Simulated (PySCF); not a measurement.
# C4H12N2 (1,2-butanediamine): levels of theory compared

Wanted: a comparison of 5 runs (HF/STO-3G, B2PLYP/6-31G*, M06-2X/6-31G*, PBE0/6-31G*, SCS-MP2/6-31G*) of C4H12N2 (1,2-butanediamine). 

The results are computed with PySCF 2.14.0.

1 further run of the same task is left out (set aside as unsound or not needed).

## 1. Starting point

The species is C4H12N2 (18 atoms), meant as a singlet with charge 0. SMILES: `CCC(N)CN`. One bond was lengthened or shortened from a relaxed shape.

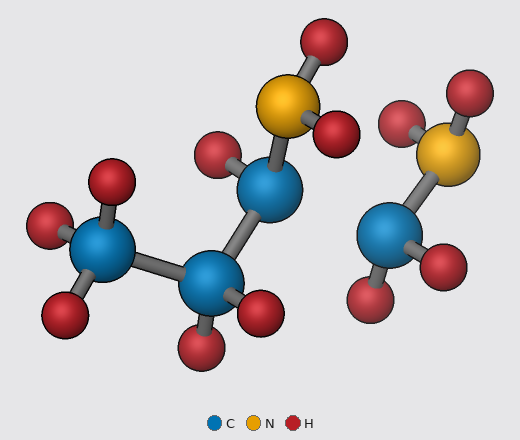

Viewed from a chosen angle; carbon blue, nitrogen amber, hydrogen red.

## 2. A single-point energy at HF/STO-3G (run 1)

The input, input.py:

```python
from pyscf import gto

system = gto.M(
    atom='''
C     -1.128542     2.336776    -0.134416
C     -1.115452     0.857116     0.227714
C      0.166308     0.168346    -0.246616
N      1.308278     0.789796     0.408524
C      0.066410    -1.588540     0.029790
N      1.194270    -2.357640    -0.465240
H     -2.007992     2.823166     0.280694
H     -0.237562     2.818446     0.257994
H     -1.140112     2.463116    -1.214346
H     -1.191172     0.746106     1.312094
H     -1.975952     0.356776    -0.220636
H      0.288328     0.345116    -1.323866
H      2.177118     0.378216     0.084864
H      1.250138     0.647986     1.412234
H     -0.014950    -1.778220     1.105200
H     -0.833110    -1.978750    -0.452590
H      1.293530    -2.229260    -1.467310
H      2.056810    -2.049170    -0.026620
''',
    charge=0,
    verbose=3,
    max_memory=1860,
    basis='sto-3g',
    spin=0,
)

myscf = system.RHF()
myscf.conv_tol = 1e-10
myscf.kernel()
if not myscf.converged:
    myscf = myscf.newton().run(myscf.mo_coeff, myscf.mo_occ)

e_tot = myscf.e_tot
print('Final energy', e_tot)
```

Started as:

```sh
$ OMP_NUM_THREADS=1 python input.py
```

Log:

```text
converged SCF energy = -264.059534095527
Final energy -264.0595340955273
```

It took 1.6 s on 1 thread of Intel Xeon at 2.70GHz, shared host; peak memory 0.12 GiB.

## 3. The energy at B2PLYP/6-31G(d) (spherical functions) (run 2)

The input, mol.xyz:

```xyz
18
C4H12N2
C     -1.128542     2.336776    -0.134416
C     -1.115452     0.857116     0.227714
C      0.166308     0.168346    -0.246616
N      1.308278     0.789796     0.408524
C      0.066410    -1.588540     0.029790
N      1.194270    -2.357640    -0.465240
H     -2.007992     2.823166     0.280694
H     -0.237562     2.818446     0.257994
H     -1.140112     2.463116    -1.214346
H     -1.191172     0.746106     1.312094
H     -1.975952     0.356776    -0.220636
H      0.288328     0.345116    -1.323866
H      2.177118     0.378216     0.084864
H      1.250138     0.647986     1.412234
H     -0.014950    -1.778220     1.105200
H     -0.833110    -1.978750    -0.452590
H      1.293530    -2.229260    -1.467310
H      2.056810    -2.049170    -0.026620
```

The input, input.py:

```python
from pyscf import gto, dft, mp

mol = gto.M(
    atom='mol.xyz',
    max_memory=1860,
    verbose=4,
    basis='6-31g*',
)

myscf = dft.RKS(mol)
myscf.xc = '0.53*HF + 0.47*B88, 0.73*LYP'
myscf.grids.level = 5
myscf.conv_tol = 1e-10
myscf.kernel()
if not myscf.converged:
    myscf = myscf.newton().run(myscf.mo_coeff, myscf.mo_occ)

pt = mp.MP2(myscf, frozen=6).run()
energy = myscf.e_tot + 0.27 * pt.e_corr
print('PT2 part  %.8f' % (0.27 * pt.e_corr))
print(f'total energy: {energy:.8f} hartree')
```

Started as:

```sh
$ OMP_NUM_THREADS=1 python input.py
```

Log:

```text
PySCF version 2.14.0

[... 90 lines left out ...]
converged SCF energy = -268.501235802765
[... 1 line left out ...]
******** <class 'pyscf.mp.mp2.RMP2'> ********
nocc = 19, nmo = 102
frozen orbitals 6
E(RMP2) = -269.537323890872  E_corr = -1.03608808810664
E(SCS-RMP2) = -269.525978183226  E_corr = -1.02474238046045
E_corr(same-spin) = -0.252188452231749
E_corr(oppo-spin) = -0.783899635874891
PT2 part  -0.27974378
total energy: -268.78097959 hartree
```

It took 48 s on 1 thread of Intel Xeon at 2.70GHz, shared host; peak memory 0.59 GiB.

Runs 3 to 4 aren't shown in full; the table further down has their settings and results.

## 4. A single-point energy at SCS-MP2/6-31G(d) (spherical functions) (run 5)

The input, run.py:

```python
from pyscf import gto, mp

mol = gto.M(
    atom='''
C   -1.128542   2.336776  -0.134416
C   -1.115452   0.857116   0.227714
C    0.166308   0.168346  -0.246616
N    1.308278   0.789796   0.408524
C    0.066410  -1.588540   0.029790
N    1.194270  -2.357640  -0.465240
H   -2.007992   2.823166   0.280694
H   -0.237562   2.818446   0.257994
H   -1.140112   2.463116  -1.214346
H   -1.191172   0.746106   1.312094
H   -1.975952   0.356776  -0.220636
H    0.288328   0.345116  -1.323866
H    2.177118   0.378216   0.084864
H    1.250138   0.647986   1.412234
H   -0.014950  -1.778220   1.105200
H   -0.833110  -1.978750  -0.452590
H    1.293530  -2.229260  -1.467310
H    2.056810  -2.049170  -0.026620
''',
    basis='6-31g*',
    max_memory=1860,
    verbose=3,
    spin=0,
)

calc0 = mol.RHF()
calc0.conv_tol = 1e-10
calc0.kernel()
if not calc0.converged:
    calc0 = calc0.newton().run(calc0.mo_coeff, calc0.mo_occ)

pt = mp.MP2(calc0, frozen=6).run()
etot = calc0.e_tot + 1.2 * pt.e_corr_os + pt.e_corr_ss / 3
print(f'total energy: {etot:.8f} hartree')
```

Started as:

```sh
$ OMP_NUM_THREADS=1 python run.py
```

Log:

```text
converged SCF energy = -267.313264726707
E(RMP2) = -268.163137335644  E_corr = -0.849872608936325
E(SCS-RMP2) = -268.154198926489  E_corr = -0.840934199781381
total energy: -268.15419893 hartree
```

It took 4.8 s on 1 thread of Intel Xeon at 2.70GHz, shared host; peak memory 0.34 GiB.

## 5. The series

| run | level | frozen core orbitals | integration grid | energy (Eh) | dipole moment (D) of the reference | HOMO energy (eV) | LUMO energy (eV) | wall time |
| --- | --- | --- | --- | --- | --- | --- | --- | --- |
| 1 | HF/STO-3G | – | – | -264.059534 | 0.42 | -7.39 | 12.74 | 1.6 s |
| 2 | B2PLYP/6-31G* (spherical functions) | 6 | 5 | -268.780980 | 0.59 | -7.02 | 3.28 | 48 s |
| 3 | M06-2X/6-31G* (spherical functions) | – | 5 | -268.979447 | 0.63 | -7.09 | 2.89 | 89 s |
| 4 | PBE0/6-31G* (spherical functions) | – | 5 | -268.793120 | 0.65 | -5.77 | 2.09 | 64 s |
| 5 | SCS-MP2/6-31G* (spherical functions) | 6 | – | -268.154199 | 0.53 | -9.13 | 5.53 | 4.8 s |

## 6. Outcome

| quantity | value |
| --- | --- |
| run 5: total energy | -268.15420 Eh |
| run 5: dipole moment (Hartree–Fock density) | 0.53 D |
| run 5: HOMO energy (Hartree–Fock orbitals) | -9.13 eV |
| run 5: LUMO energy (Hartree–Fock orbitals) | 5.53 eV |
| run 5: HOMO–LUMO gap (Hartree–Fock orbitals) | 14.66 eV |
| run 5: correlation energy (6 core orbitals frozen) | -840.9 mEh |

In words: Over runs 1, 2, 3, 4 the dipole moment (its size) runs from 0.42 D (HF/STO-3G) to 0.65 D (PBE0/6-31G*). The two ends differ in method and basis. Over runs 1, 2, 3, 4 the HOMO–LUMO gap runs from 7.87 eV (PBE0/6-31G*) to 20.13 eV (HF/STO-3G). Totals of different functionals can't be ranked against each other. In run 1 the basis is minimal, so the values are rough. All runs together took 3.5 min, the longest 89 s.
